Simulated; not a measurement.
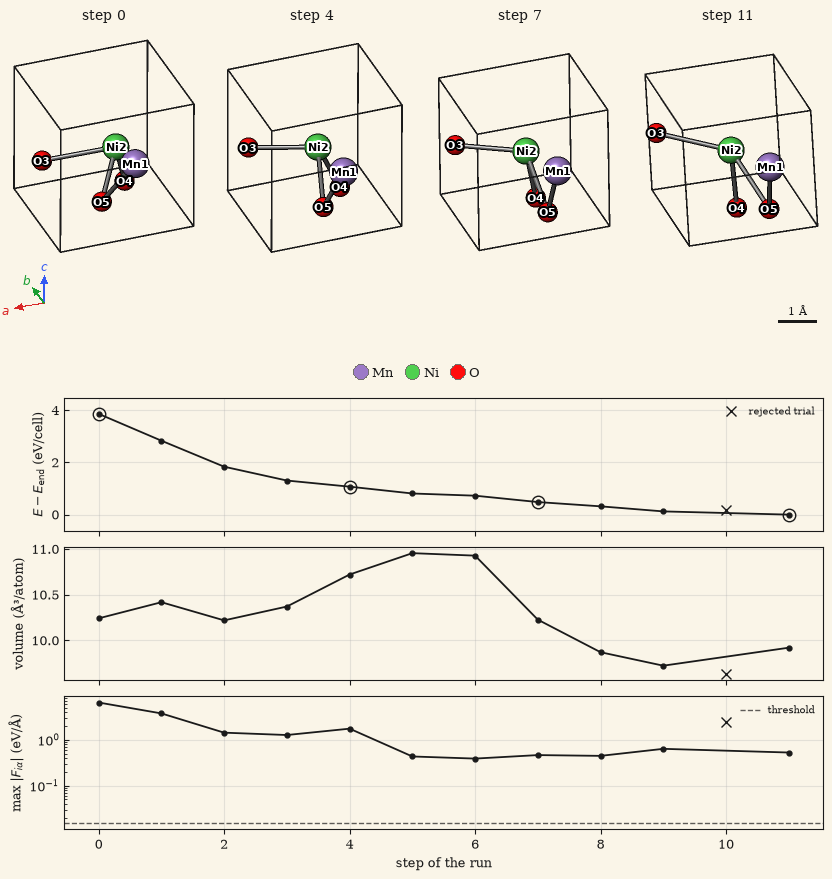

Frames of a relaxation of a crystal of MnNiO3 (built on the cubic perovskite type) (coarse preliminary run), marked on the history of the run. The picture is a ball-and-stick view of the cell of the calculation, seen from a free direction.

Theory: DFT PBE, scalar-relativistic, plane waves, PAW.

The input:
```yaml
crystal:
  lattice:
    - [3.7458290137, -0.0395238204, -0.0346213918]
    - [-0.0395238204, 3.7200058058, -0.013574562]
    - [-0.0346213918, -0.013574562, 3.675928294]
  atoms:
    - { symbol: Mn, position: [1.0990547638, -0.0224700969, 0.0231839067], spin: 4.81 }
    - { symbol: Ni, position: [0.4196663099, 0.4754456827, 0.4904426264], spin: -0.21 }
    - { symbol: O, position: [-0.0434165658, 0.5212678733, 0.4690169619] }
    - { symbol: O, position: [0.5044215752, 0.0415991379, 0.4583106787] }
    - { symbol: O, position: [0.5202739169, 0.4841574031, 0.0590458263] }
basis:
  ecutwfc: 420
kpoints:
  mp_grid: { grid: [6, 6, 6] }
hamiltonian:
  xc: pbe
scf:
  occupations: { method: gaussian, width: 0.1 }
output:
  forces: true
  stress: true
  eigenvalues: true
  populations: true
magnetization:
  spin_polarized: true
relax:
  adjacent_minimum: "off"
  f_tol: 0.015
  max_steps: 120
  cell: { stress_tol: 0.15 }
```

Launched with:
```bash
dft run input.yaml --threads 1 --pin off --max-ram 2560MiB --backend cpu --events-out ev --progress --plain --runs-dir out
```

What happens along the run?

The run was cut off at its time limit before the relaxation converged, so the last structure is only a point on the way. Over 10 accepted moves (11 points after the start) the energy falls by 3.862 eV per cell of the calculation. The largest force component goes from 6.5 to 0.53 eV/Å. The pressure goes from 14.69 to −2.48 GPa. The line search rejected the trial step at point 10 of the run. O5 moves most relative to the cell: 0.99 Å roughly along [−3 −1 0]. Largest moves by element: O 0.99 Å, Mn 0.47 Å, Ni 0.31 Å. The volume changes by −3.1 %, with a 3.746 → 3.717 Å (−0.8 %), b 3.720 → 3.733 Å (+0.3 %), c 3.676 → 3.698 Å (+0.6 %), α 90.4° → 99.0°, β 91.1° → 81.4°, γ 91.2° → 99.2°. Some distances before and after: Mn1–O4 2.780 → 1.917 Å, Mn1–O3 2.681 → 1.828 Å, Mn1–O3 (another image) 2.663 → 3.461 Å, Mn1–O4 (another image) 2.605 → 3.390 Å. New bonds form, among them: Mn1–O4 (2.78 → 1.92 Å). Among the angles between lasting bonds that change: O3–Ni2–O5 73.3° → 134.9°, O5–Mn1–O5 99.3° → 142.9°, Mn1–O5–Mn1 99.3° → 142.9°. The space group stays P1 (No. 1). From step 0 to 4: Mn1 moves most (0.57 Å), volume +4.7 %, energy −2.791 eV per cell of the calculation. From step 4 to 7: O5 moves most (0.41 Å), volume −4.6 %, energy −0.590 eV per cell of the calculation. From step 7 to 11: O4 moves most (0.37 Å), volume −3.0 %, energy −0.482 eV per cell of the calculation.

```tsv
step	E − E(0), meV/atom	largest force component, eV/Å	pressure, GPa	volume, Å³/atom	note
0	0.00	6.5040	14.69	10.242	
1	-205.70	3.7632	4.59	10.419	
2	-405.01	1.4313	2.23	10.220	
3	-511.13	1.2714	3.98	10.371	
4	-558.16	1.7495	7.44	10.722	
5	-610.39	0.4330	-0.61	10.955	
6	-627.23	0.3893	-3.51	10.928	
7	-676.07	0.4641	-0.17	10.228	
8	-708.93	0.4463	-0.09	9.872	
9	-747.77	0.6355	2.34	9.724	
10	-739.19	2.3886	8.84	9.633	rejected
11	-772.44	0.5278	-2.48	9.921
```

Timing: the PBE cell relaxation behind this (5 atoms in its input) was stopped at its time limit after 19 min of wall time on one thread of Arm Neoverse V1, with a peak memory of 0.61 GiB. The host was shared, so the time is rough. The program was a development build.
